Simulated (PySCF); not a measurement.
# Run report: ZnNH₂Br, property calculation

System: ZnNH₂Br, SMILES [NH2][Zn][Br].
Method: wB97X-V/6-31G*, RKS (PySCF 2.14.0).

The geometry comes from this level: PBE0-D4/def2-TZVP.

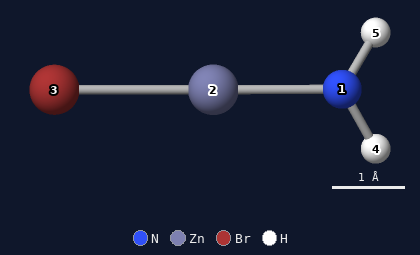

Fig. 1: The structure as given in the input (ball-and-stick view, seen on its broad side; atoms are numbered from 1 in the order of the input). Sticks mark near contacts.

Input (run.py)
```python
import numpy
from pyscf import gto, scf, dft, lo

system = gto.Mole()
system.atom = 'geometry.xyz'
system.max_memory = 1860
system.basis = '6-31g*'
system.charge = 0
system.verbose = 3
system.build()

mf = dft.RKS(system)
mf.xc = 'wb97x-v'
mf.nlcgrids.level = 1
mf.grids.level = 4
mf.conv_tol = 1e-12
mf.kernel()

etot = mf.e_tot
print('E = %.10f Eh' % etot)
dip = mf.dip_moment()
pop, q = mf.mulliken_pop()
quad = mf.quad_moment()
occ = mf.mo_coeff[:, mf.mo_occ > 0]
iaos = lo.vec_lowdin(lo.iao.iao(system, occ), mf.get_ovlp())
c = iaos.T @ mf.get_ovlp() @ occ
pop_iao, q_iao = scf.hf.mulliken_pop(lo.iao.reference_mol(system), (c * mf.mo_occ[mf.mo_occ > 0]) @ c.T, numpy.eye(c.shape[0]), verbose=0)
print('IAO charges', numpy.round(q_iao, 4))
```

File geometry.xyz
```
5
BrH2NZn
N     -0.462700     0.756700    -0.440200
Zn     0.584500    -0.546700     0.267700
Br     2.013800    -2.059600     1.070700
H     -1.104000     0.461700    -1.164200
H     -0.981800     1.314200     0.224600
```

Machine: 1 thread of Arm Neoverse V2, 24 GiB of memory available, shared host.

Launched with:
```bash
OMP_NUM_THREADS=1 python run.py
```

The program's output
```
converged SCF energy = -4408.50900871914
E = -4408.5090087191 Eh
Dipole moment(X, Y, Z, Debye): -2.45741,  1.03297, -0.41817
 ** Mulliken pop  **
pop of  0 N 1s            1.99701
pop of  0 N 2s            0.75667
pop of  0 N 3s            0.90377
pop of  0 N 2px           0.83891
pop of  0 N 2py           0.83342
pop of  0 N 2pz           0.78630
pop of  0 N 3px           0.64201
pop of  0 N 3py           0.66114
pop of  0 N 3pz           0.55155
pop of  0 N 3dxy          0.00574
pop of  0 N 3dyz          0.00509
pop of  0 N 3dz^2         0.00094
pop of  0 N 3dxz          0.01053
pop of  0 N 3dx2-y2       0.00293
pop of  1 Zn 1s           1.99998
pop of  1 Zn 2s           1.99949
pop of  1 Zn 3s           2.00019
pop of  1 Zn 4s           0.67912
pop of  1 Zn 5s           0.09762
pop of  1 Zn 2px          1.99970
pop of  1 Zn 2py          1.99969
pop of  1 Zn 2pz          1.99973
pop of  1 Zn 3px          1.99965
pop of  1 Zn 3py          1.99959
pop of  1 Zn 3pz          1.99944
pop of  1 Zn 4px          0.23635
pop of  1 Zn 4py          0.24315
pop of  1 Zn 4pz          0.11958
pop of  1 Zn 5px          0.04008
pop of  1 Zn 5py          0.02745
pop of  1 Zn 5pz          0.02653
pop of  1 Zn 3dxy         1.32433
pop of  1 Zn 3dyz         1.35682
pop of  1 Zn 3dz^2        1.36643
pop of  1 Zn 3dxz         1.36148
pop of  1 Zn 3dx2-y2      1.37342
pop of  1 Zn 4dxy         0.61009
pop of  1 Zn 4dyz         0.61479
pop of  1 Zn 4dz^2        0.61750
pop of  1 Zn 4dxz         0.61656
pop of  1 Zn 4dx2-y2      0.61681
pop of  1 Zn 4f-3         0.00121
pop of  1 Zn 4f-2         0.00159
pop of  1 Zn 4f-1         0.00047
pop of  1 Zn 4f+0         0.00069
pop of  1 Zn 4f+1         0.00040
pop of  1 Zn 4f+2         0.00053
pop of  1 Zn 4f+3         0.00140
pop of  2 Br 1s           1.99997
pop of  2 Br 2s           1.99941
pop of  2 Br 3s           1.99902
pop of  2 Br 4s           1.56937
pop of  2 Br 5s           0.36075
pop of  2 Br 2px          1.99975
pop of  2 Br 2py          1.99975
pop of  2 Br 2pz          1.99977
pop of  2 Br 3px          1.99549
pop of  2 Br 3py          1.99543
pop of  2 Br 3pz          1.99582
pop of  2 Br 4px          1.27776
pop of  2 Br 4py          1.26919
pop of  2 Br 4pz          1.32408
pop of  2 Br 5px          0.49082
pop of  2 Br 5py          0.48374
pop of  2 Br 5pz          0.56286
pop of  2 Br 3dxy         1.39040
pop of  2 Br 3dyz         1.39059
pop of  2 Br 3dz^2        1.39071
pop of  2 Br 3dxz         1.39065
pop of  2 Br 3dx2-y2      1.39027
pop of  2 Br 4dxy         0.58195
pop of  2 Br 4dyz         0.58207
pop of  2 Br 4dz^2        0.58206
pop of  2 Br 4dxz         0.58205
pop of  2 Br 4dx2-y2      0.58237
pop of  2 Br 5dxy         0.03661
pop of  2 Br 5dyz         0.03182
pop of  2 Br 5dz^2        0.03035
pop of  2 Br 5dxz         0.03136
pop of  2 Br 5dx2-y2      0.03189
pop of  3 H 1s            0.50228
pop of  3 H 2s            0.15973
pop of  4 H 1s            0.50232
pop of  4 H 2s            0.15966
 ** Mulliken atomic charges  **
charge of    0N =     -0.99601
charge of    1Zn =      0.66813
charge of    2Br =     -0.34813
charge of    3H =      0.33799
charge of    4H =      0.33802
Traceless quadrupole moment (Debye*A):

IAO charges [-1.1292  1.3348 -0.6916  0.243   0.243 ]
```

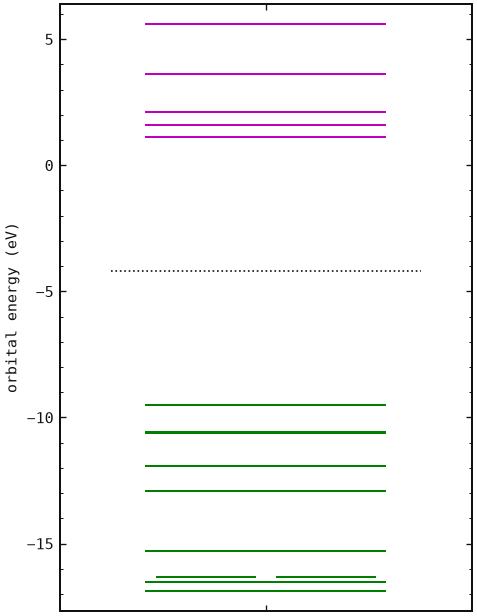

Fig. 2: Orbital energies near the frontier; the dotted line parts filled from empty levels, and levels within 0.02 eV of each other stand side by side. Highest filled −9.49 eV, lowest empty 1.12 eV, 10.61 eV apart.

Key numbers

| quantity | value |
| --- | --- |
| outcome | converged |
| total energy | −4408.509009 hartree |
| basis functions | 84 |
| HOMO | −9.49 eV |
| LUMO | 1.12 eV |
| dipole moment | 2.70 D |
| wall time | 1.9 min |
| peak memory | 0.43 GiB |
